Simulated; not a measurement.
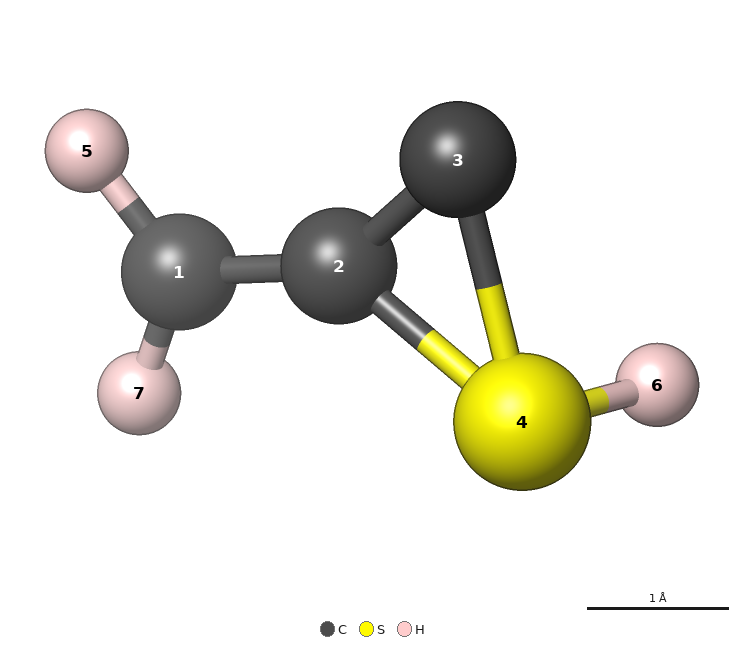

Orthographic view. Depth is shown by fading: the farther an atom, the more it takes the colour of the background. The species has charge +1 and is a spin singlet. Computed geometry: PBE0-D4/def2-TZVP optimisation. No frequency run is at hand to confirm it as a minimum.

Give the geometry as a Z-matrix, atoms in numerical order, with these reference atoms: 2 to 1; 3 to 2, 1; 4 to 2, 1, 3; 5 to 1, 2, 3; 6 to 4, 2, 1; 7 to 1, 5, 2.

```
C  
C    1   1.342
C    2   1.371   1   146.9
S    2   1.795   1   138.8   3   177.1
H    1   1.089   2   118.4   3    -7.9
H    4   1.358   2   101.5   1    98.6
H    1   1.086   5   119.0   2   179.3
```

Timing: a run of the PBE0-D4/def2-TZVP calculation behind this (7 atoms in its input) needed 35 s of wall time on 2 threads of Arm Neoverse V1. The host was shared with other jobs. The program was a development build.
